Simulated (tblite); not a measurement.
## Geometry relaxation of C$_{5}$H$_{11}$NSSi$_{2}$ (part 1 of 3)

- system: C$_{5}$H$_{11}$NSSi$_{2}$
- method: GFN2-xTB geometry optimisation, gas phase (tblite 0.8.0)

It belongs to a series of runs on one base structure; here: H on Si replaced by ethynyl.

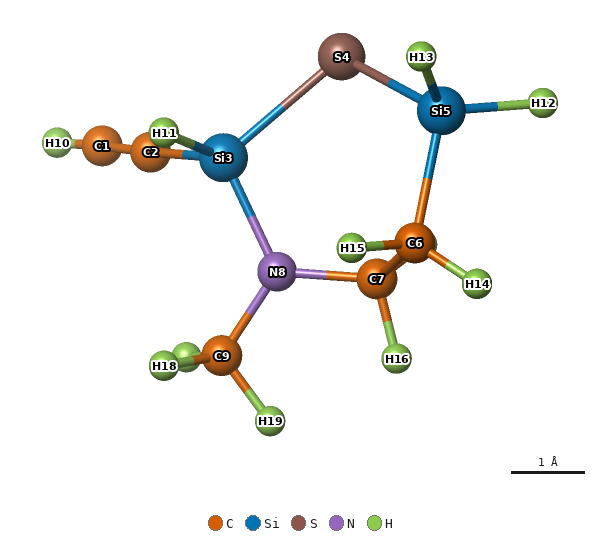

The starting structure (ball-and-stick view, seen at a tilt; atoms are numbered from 1 in the order of the input). Bond lengths as drawn: C–C 1.20 to 1.49 Å, C–H 1.08 to 1.13 Å, C–N 1.40 Å, C–Si 1.82 to 1.87 Å, H–Si 1.46 to 1.47 Å, N–Si 1.74 Å and S–Si 2.14 to 2.16 Å.

**Results in brief**

- outcome: converged
- total energy: −705.8665 eV
- hardware: 1 CPU thread, shared host
- wall time: 3.5 s
- peak memory: 0.18 GiB

**The input**
```
{"job": {"kind": "relax", "xc": "GFN2-xTB", "basis": "xTB"}, "charge": 0, "multiplicity": 1}
C      0.027800     3.807500    -1.319400
C      0.213400     2.799900    -0.700700
Si     0.545100     1.288800     0.258500
S      2.351700     0.309100    -0.351500
Si     2.152300    -1.713100     0.395500
C      0.322800    -2.025500     0.632700
C     -0.397600    -1.185600    -0.372300
N     -0.723700     0.123300    -0.002900
C     -2.066700     0.527700     0.041100
H     -0.175000     4.717800    -1.863000
H      0.716800     1.621200     1.682500
H      2.633300    -2.704500    -0.577700
H      2.871200    -1.753500     1.666300
H      0.067600    -3.101800     0.620900
H      0.053400    -1.592100     1.642300
H     -1.364300    -1.744500    -0.548800
H      0.179600    -1.250000    -1.333200
H     -2.380500     0.863200     1.050300
H     -2.728700    -0.331300    -0.249800
H     -2.303600     1.354200    -0.673800
```

The first line tells a small driver script what to run in tblite; the rest is the geometry in Å.

Command:
```bash
OMP_NUM_THREADS=1 python <driver script> task.json out
```

**Output**
```
step      E/eV     max force
  0    -705.34722    3.335
  1    -705.59211    1.755
  2    -705.57475    3.865
  3    -705.65079    0.476
  4    -705.66960    0.331
  5    -705.69837    0.537
  6    -705.70556    0.304
  7    -705.71743    0.274
  8    -705.72557    0.403
  9    -705.73374    0.292
 10    -705.74008    0.195
 11    -705.74715    0.194
 12    -705.75334    0.291
 13    -705.75738    0.193
 14    -705.75972    0.123
 15    -705.76193    0.159
 16    -705.76453    0.228
 17    -705.76720    0.184
 18    -705.76951    0.146
 19    -705.77164    0.135
 20    -705.77402    0.187
 21    -705.77662    0.196
 22    -705.77880    0.109
 23    -705.78024    0.089
 24    -705.78133    0.099
 25    -705.78237    0.114
 26    -705.78328    0.077
 27    -705.78390    0.047
 28    -705.78430    0.043
 29    -705.78464    0.053
 30    -705.78496    0.043
 31    -705.78525    0.046
 32    -705.78552    0.043
 33    -705.78585    0.053
 34    -705.78633    0.083
 35    -705.78691    0.086
 36    -705.78746    0.056
 37    -705.78787    0.048
 38    -705.78826    0.058
 39    -705.78876    0.089
 40    -705.78945    0.095
 41    -705.79030    0.084
 42    -705.79133    0.088
 43    -705.79268    0.103
 44    -705.79453    0.148
 45    -705.79704    0.158
 46    -705.79996    0.141
 47    -705.80242    0.105
 48    -705.80419    0.117
 49    -705.79740    0.407
 50    -705.80606    0.113
 51    -705.80700    0.089
 52    -705.80715    0.278
 53    -705.81016    0.070
 54    -705.81110    0.069
 55    -705.81163    0.251
 56    -705.81406    0.076
 57    -705.81536    0.068
 58    -705.81949    0.172
 59    -705.82102    0.091
 60    -705.82211    0.090
 61    -705.82467    0.193
 62    -705.82680    0.101
 63    -705.82792    0.085
 64    -705.83065    0.116
 65    -705.83188    0.087
 66    -705.83425    0.098
 67    -705.83694    0.093
 68    -705.83847    0.094
 69    -705.83962    0.087
 70    -705.84117    0.101
 71    -705.84252    0.112
 72    -705.84375    0.075
 73    -705.84482    0.091
 74    -705.84562    0.061
 75    -705.84649    0.059
 76    -705.84713    0.052
 77    -705.84752    0.042
 78    -705.84788    0.053
 79    -705.84841    0.066
 80    -705.84913    0.077
 81    -705.84979    0.054
 82    -705.85019    0.040
 83    -705.85039    0.034
 84    -705.85054    0.030
 85    -705.85071    0.033
 86    -705.85084    0.024
 87    -705.85094    0.023
 88    -705.85103    0.022
 89    -705.85116    0.030
 90    -705.85135    0.037
 91    -705.85154    0.031
 92    -705.85169    0.024
 93    -705.85182    0.025
 94    -705.85198    0.034
 95    -705.85220    0.035
 96    -705.85244    0.026
 97    -705.85261    0.023
 98    -705.85270    0.022
 99    -705.85277    0.020
100    -705.85285    0.016
101    -705.85292    0.012
102    -705.85295    0.010
103    -705.85298    0.011
104    -705.85301    0.012
105    -705.85306    0.013
106    -705.85313    0.024
107    -705.85320    0.045
108    -705.85325    0.038
109    -705.85330    0.015
110    -705.85336    0.024
111    -705.85341    0.031
112    -705.85349    0.027
113    -705.85355    0.015
114    -705.85362    0.020
115    -705.85373    0.038
116    -705.85389    0.051
117    -705.85409    0.046
118    -705.85427    0.030
119    -705.85441    0.029
120    -705.85457    0.036
121    -705.85483    0.065
122    -705.85527    0.088
123    -705.85582    0.087
124    -705.85634    0.057
125    -705.85680    0.039
126    -705.85716    0.042
127    -705.85756    0.039
128    -705.85795    0.074
129    -705.85823    0.052
130    -705.85858    0.047
131    -705.85885    0.036
132    -705.85913    0.046
133    -705.85939    0.050
134    -705.85991    0.059
135    -705.86012    0.040
136    -705.86053    0.040
137    -705.86081    0.056
138    -705.86104    0.043
139    -705.86124    0.037
140    -705.86144    0.040
141    -705.86163    0.053
142    -705.86181    0.065
143    -705.86205    0.053
144    -705.86235    0.040
145    -705.86265    0.042
146    -705.86297    0.038
147    -705.86323    0.068
148    -705.86334    0.040
149    -705.86356    0.026
150    -705.86369    0.026
151    -705.86387    0.028
152    -705.86406    0.042
153    -705.86428    0.048
154    -705.86452    0.035
155    -705.86471    0.028
156    -705.86483    0.043
157    -705.86493    0.037
158    -705.86504    0.021
159    -705.86514    0.021
160    -705.86521    0.021
161    -705.86529    0.020
162    -705.86538    0.017
163    -705.86546    0.020
164    -705.86552    0.021
165    -705.86559    0.016
166    -705.86568    0.027
167    -705.86579    0.037
168    -705.86589    0.030
169    -705.86601    0.024
170    -705.86615    0.023
171    -705.86629    0.024
172    -705.86639    0.024
173    -705.86643    0.011
174    -705.86646    0.009
```

**Trajectory as extended XYZ (Å, eV, eV/Å), 24 of the 175 frames kept, from step=0 to step=174**
```
20
Properties=species:S:1:pos:R:3:forces:R:3 step=0 energy=-705.34722
C     0.0278    3.8075   -1.3194   -0.3250   1.2620  -0.7370
C     0.2134    2.7999   -0.7007    0.1140   0.1010  -0.1210
Si    0.5451    1.2888    0.2585   -0.5530  -1.0640   0.5910
S     2.3517    0.3091   -0.3515    0.4170  -0.2730  -0.1650
Si    2.1523   -1.7131    0.3955    0.7050  -0.0200   0.0260
C     0.3228   -2.0255    0.6327    0.3800   0.2850   2.1870
C    -0.3976   -1.1856   -0.3723   -1.6130  -2.2460  -1.8640
N    -0.7237    0.1233   -0.0029    1.6580   1.3860   0.3470
C    -2.0667    0.5277    0.0411   -1.9710   0.0610  -0.2730
H    -0.1750    4.7178   -1.8630    0.1950  -0.7900   0.4420
H     0.7168    1.6212    1.6825   -0.0730   0.0220  -0.0470
H     2.6333   -2.7045   -0.5777    0.0990   0.3370   0.0190
H     2.8712   -1.7535    1.6663    0.0680  -0.0310  -0.0500
H     0.0676   -3.1018    0.6209   -0.0350   0.7270  -0.0660
H     0.0534   -1.5921    1.6423    0.0150  -0.7730  -0.7140
H    -1.3643   -1.7445   -0.5488    0.5180   0.5820  -0.2730
H     0.1796   -1.2500   -1.3332   -0.4660   0.2540   0.3110
H    -2.3805    0.8632    1.0503    0.1750  -0.1040  -0.3560
H    -2.7287   -0.3313   -0.2498    0.4200   0.6810   0.2990
H    -2.3036    1.3542   -0.6738    0.2730  -0.3960   0.4430
20
Properties=species:S:1:pos:R:3:forces:R:3 step=8 energy=-705.72557
C     0.0172    3.8085   -1.3159   -0.0280   0.2620  -0.1780
C     0.2539    2.7999   -0.7099    0.1110  -0.3450   0.1770
Si    0.5421    1.2460    0.2695    0.0140   0.0720  -0.0220
S     2.3938    0.2937   -0.3736   -0.0400   0.0220   0.0420
Si    2.1961   -1.6930    0.4208   -0.1050   0.0320   0.0500
C     0.3327   -1.9838    0.6812   -0.0180  -0.1170  -0.0550
C    -0.4586   -1.2477   -0.4081    0.0930  -0.0250   0.0440
N    -0.7167    0.1249   -0.0383   -0.0890   0.0150  -0.0540
C    -2.0978    0.5331    0.0387   -0.0820   0.0860   0.0140
H    -0.1667    4.6963   -1.8582    0.0160  -0.1270   0.0760
H     0.7026    1.6214    1.6879   -0.0400  -0.0850  -0.1110
H     2.6755   -2.6381   -0.5930    0.0380   0.1880   0.0810
H     2.9204   -1.7682    1.6891    0.0040  -0.0130  -0.0730
H     0.0951   -3.0446    0.6368    0.0790  -0.1020  -0.0490
H     0.0058   -1.6491    1.6673   -0.0400   0.0960  -0.0760
H    -1.4089   -1.7477   -0.6169    0.0170   0.0040   0.1380
H     0.1121   -1.2638   -1.3445    0.0350  -0.0960  -0.0560
H    -2.3684    0.8655    1.0451    0.0700   0.0070   0.0000
H    -2.7481   -0.3006   -0.2289    0.0060   0.1010   0.0180
H    -2.2873    1.3580   -0.6520   -0.0410   0.0250   0.0330
20
Properties=species:S:1:pos:R:3:forces:R:3 step=15 energy=-705.76193
C     0.0345    3.7841   -1.3113   -0.0090   0.1250  -0.0980
C     0.2930    2.7738   -0.7160   -0.0200  -0.1130   0.0450
Si    0.5370    1.2194    0.2544    0.0540   0.0770   0.0150
S     2.3996    0.3050   -0.3639    0.0090   0.1250   0.0070
Si    2.1848   -1.6564    0.4510   -0.0070  -0.0290  -0.0190
C     0.3265   -1.9888    0.6770   -0.0360  -0.0070  -0.0380
C    -0.4724   -1.2684   -0.4177   -0.0180   0.0250   0.0020
N    -0.7279    0.1171   -0.0847   -0.0160   0.0440  -0.0060
C    -2.0999    0.5533    0.0409   -0.0380   0.0030   0.0030
H    -0.1626    4.6693   -1.8464    0.0210  -0.0130   0.0090
H     0.6770    1.5839    1.6711   -0.0360  -0.0580   0.0140
H     2.7210   -2.5327   -0.5803    0.0270  -0.0500  -0.0560
H     2.9464   -1.7775    1.6869   -0.0390   0.0390   0.0830
H     0.1349   -3.0604    0.6248   -0.0030   0.0030  -0.0190
H    -0.0376   -1.6492    1.6476    0.0180  -0.0190   0.0150
H    -1.4329   -1.7602   -0.5862   -0.0120  -0.0660   0.0480
H     0.0867   -1.3147   -1.3614   -0.0290  -0.0600  -0.0250
H    -2.3331    0.8798    1.0590    0.0790  -0.0160  -0.0080
H    -2.7786   -0.2579   -0.2165   -0.0050  -0.0060  -0.0040
H    -2.3015    1.3914   -0.6315    0.0580  -0.0050   0.0340
20
Properties=species:S:1:pos:R:3:forces:R:3 step=23 energy=-705.78024
C     0.0545    3.7797   -1.3313   -0.0280   0.0140   0.0130
C     0.2756    2.7637   -0.7286    0.0040   0.0060   0.0440
Si    0.5289    1.2156    0.2498    0.0500  -0.0220  -0.0190
S     2.4228    0.3494   -0.3305   -0.0290   0.0300  -0.0060
Si    2.1905   -1.6303    0.4439   -0.0330  -0.0030   0.0130
C     0.3343   -1.9897    0.6628   -0.0340   0.0020  -0.0460
C    -0.4902   -1.2860   -0.4217   -0.0420  -0.0200  -0.0330
N    -0.7245    0.1132   -0.1348    0.0280  -0.0220   0.0020
C    -2.0859    0.5655    0.0464    0.0380  -0.0240  -0.0050
H    -0.1404    4.6704   -1.8570    0.0370  -0.0100  -0.0270
H     0.6263    1.5200    1.6853   -0.0250   0.0350  -0.0240
H     2.7573   -2.4896   -0.5893    0.0020  -0.0140   0.0150
H     2.8961   -1.7400    1.7163    0.0040   0.0060   0.0210
H     0.1537   -3.0629    0.5938    0.0440   0.0000   0.0150
H    -0.0379   -1.6698    1.6386    0.0580  -0.0150  -0.0170
H    -1.4553   -1.7863   -0.5300   -0.0810   0.0250   0.0280
H     0.0241   -1.3829   -1.3874    0.0260   0.0180   0.0070
H    -2.2676    0.8729    1.0809   -0.0210  -0.0100  -0.0320
H    -2.7895   -0.2255   -0.2079    0.0120   0.0110  -0.0060
H    -2.2780    1.4234   -0.6022   -0.0100  -0.0080   0.0570
20
Properties=species:S:1:pos:R:3:forces:R:3 step=30 energy=-705.78496
C     0.0528    3.7796   -1.3298    0.0240  -0.0210   0.0090
C     0.2706    2.7685   -0.7176    0.0010   0.0290  -0.0170
Si    0.5286    1.2132    0.2449    0.0160  -0.0400  -0.0030
S     2.4297    0.3616   -0.3259   -0.0380   0.0050  -0.0040
Si    2.1894   -1.6207    0.4427    0.0010   0.0100  -0.0010
C     0.3355   -1.9945    0.6494    0.0010   0.0100   0.0050
C    -0.5034   -1.2949   -0.4266    0.0050  -0.0080   0.0030
N    -0.7207    0.1091   -0.1481    0.0110  -0.0190   0.0050
C    -2.0775    0.5655    0.0496    0.0130  -0.0060   0.0010
H    -0.1187    4.6652   -1.8706   -0.0010   0.0200  -0.0170
H     0.6014    1.5182    1.6798    0.0050   0.0300   0.0210
H     2.7679   -2.4820   -0.5812    0.0190  -0.0130   0.0050
H     2.8769   -1.7244    1.7269    0.0040   0.0040  -0.0020
H     0.1728   -3.0709    0.5861   -0.0060   0.0140  -0.0130
H    -0.0218   -1.6788    1.6316   -0.0170  -0.0130  -0.0140
H    -1.4807   -1.7802   -0.5115    0.0280  -0.0010   0.0050
H     0.0009   -1.4024   -1.3971   -0.0270   0.0010   0.0070
H    -2.2533    0.8610    1.0876   -0.0190  -0.0230   0.0150
H    -2.7861   -0.2177   -0.2119   -0.0100   0.0110  -0.0140
H    -2.2693    1.4350   -0.5813   -0.0100   0.0090   0.0110
20
Properties=species:S:1:pos:R:3:forces:R:3 step=38 energy=-705.78826
C     0.0735    3.7832   -1.3362   -0.0010  -0.0220  -0.0040
C     0.2746    2.7755   -0.7130   -0.0090   0.0130  -0.0420
Si    0.5218    1.2185    0.2493    0.0120  -0.0510  -0.0240
S     2.4157    0.3661   -0.3401    0.0000  -0.0100   0.0110
Si    2.1924   -1.6137    0.4399    0.0000   0.0110   0.0100
C     0.3402   -1.9989    0.6381   -0.0040  -0.0040   0.0030
C    -0.5099   -1.2995   -0.4272   -0.0110  -0.0010   0.0110
N    -0.7203    0.1062   -0.1457   -0.0190  -0.0070  -0.0130
C    -2.0766    0.5605    0.0582   -0.0220   0.0010   0.0020
H    -0.0942    4.6625   -1.8879    0.0100   0.0340  -0.0100
H     0.5888    1.5514    1.6788    0.0160  -0.0210   0.0180
H     2.7958   -2.4865   -0.5604    0.0010   0.0120  -0.0060
H     2.8679   -1.7042    1.7314    0.0060   0.0130   0.0080
H     0.1855   -3.0753    0.5625   -0.0040  -0.0070  -0.0050
H    -0.0267   -1.6963    1.6210    0.0230  -0.0160  -0.0020
H    -1.4885   -1.7855   -0.4863   -0.0010   0.0210  -0.0080
H    -0.0316   -1.4163   -1.4099    0.0110   0.0330   0.0330
H    -2.2617    0.8160    1.1051   -0.0160  -0.0100   0.0260
H    -2.7897   -0.2050   -0.2389   -0.0050  -0.0270  -0.0230
H    -2.2621    1.4522   -0.5417    0.0120   0.0350   0.0140
```

Hardware used: one thread of Arm Neoverse N1. The machine was shared with other jobs.
